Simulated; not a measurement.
# SiC: the cost of one run

Program: an electronic-structure code. Level of theory: DFT PBE, scalar-relativistic, plane waves, PAW. These are calculated values, not measurements.

**1. The system as given**

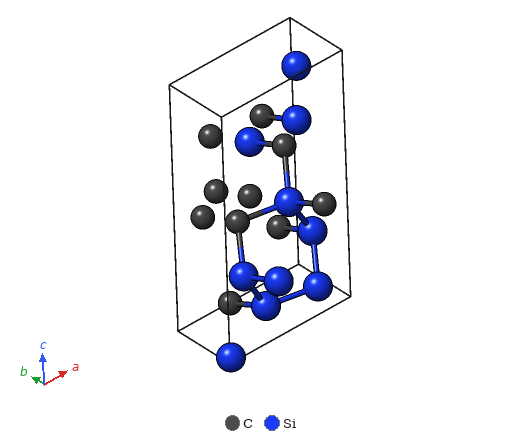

The starting structure, seen slightly off an axis (carbon dark grey, silicon blue). Each atom of the cell is drawn once.

The sites of an ideal diamond lattice, at a guessed lattice constant, take 10 Si, 10 C (sublattices apart by semicolons), with a shake of 0.02 Å. Warren-Cowley parameters of the first shell (negative: unlike neighbours preferred): C-Si +0.00. In a cell this small the draw can fall short of the order aimed at.

The coordinates stand in the first input below.

**2. Relaxation without symmetry, coarse mesh**

Cell and atoms move without symmetry, on a coarse mesh with loose thresholds.

The input, input.yaml:

```yaml
crystal:
  lattice:
    - [2.24566161, 2.24566161, 4.49132322]
    - [-2.24566161, -2.24566161, 4.49132322]
    - [6.73698483, -4.49132322, 2.24566161]
  atoms:
    - { symbol: C, position: [0.1982379265, 0.0009437909, 0.5975203306] }
    - { symbol: C, position: [0.1032457619, 0.505124749, 0.7994628427] }
    - { symbol: C, position: [0.2988400666, 0.5033114757, 0.399860542] }
    - { symbol: C, position: [0.8014119085, 0.0039891137, 0.4005345917] }
    - { symbol: C, position: [0.699592959, 0.5043686956, 0.5996487284] }
    - { symbol: C, position: [0.4747781483, 0.3773028227, 0.7976413709] }
    - { symbol: C, position: [0.3707208503, 0.8802626049, 0.0009924251] }
    - { symbol: C, position: [0.7827115004, 0.869032123, 0.1987164313] }
    - { symbol: C, position: [0.1730730378, 0.8805946433, 0.4026943995] }
    - { symbol: C, position: [0.0771743062, 0.371395973, 0.6009249524] }
    - { symbol: Si, position: [0.598334574, 0.9992458394, 0.7974962077] }
    - { symbol: Si, position: [0.9982732019, 0.0021929227, 0.99811055] }
    - { symbol: Si, position: [0.4051505173, 0.9948065548, 0.1966246623] }
    - { symbol: Si, position: [0.5048425273, 0.5015531749, 0.0025330499] }
    - { symbol: Si, position: [0.9039282196, 0.4989572072, 0.198387033] }
    - { symbol: Si, position: [0.5744767207, 0.876521151, 0.6000101254] }
    - { symbol: Si, position: [0.9742205179, 0.8740517525, 0.7998230174] }
    - { symbol: Si, position: [0.6718305959, 0.3804865951, 0.3950050504] }
    - { symbol: Si, position: [0.8768058085, 0.3658917775, 0.998663759] }
    - { symbol: Si, position: [0.2794857497, 0.3741521562, 0.2009827849] }
  symmetry: { detect: false }
basis:
  ecutwfc: 420
kpoints:
  mp_grid: { grid: [3, 3, 2], shift: [0.0, 0.0, 0.5] }
hamiltonian:
  xc: pbe
scf:
  occupations: { method: gaussian, width: 0.1 }
  lower_state_search: "off"
output:
  forces: true
  stress: true
  eigenvalues: true
relax:
  adjacent_minimum: "off"
  f_tol: 0.04
  max_steps: 50
  cell: { stress_tol: 0.3 }
```

Launch:

```console
$ dft run input.yaml --threads 4 --pin off --max-ram 9216MiB --backend cpu --events-out ev --progress --plain --runs-dir out
```

**Question.** How long does this run take on 4 threads of Intel Xeon 6975P-C (Granite Rapids), shared host, and how much memory does it need?

About 16 s, with a peak of 0.66 GiB.
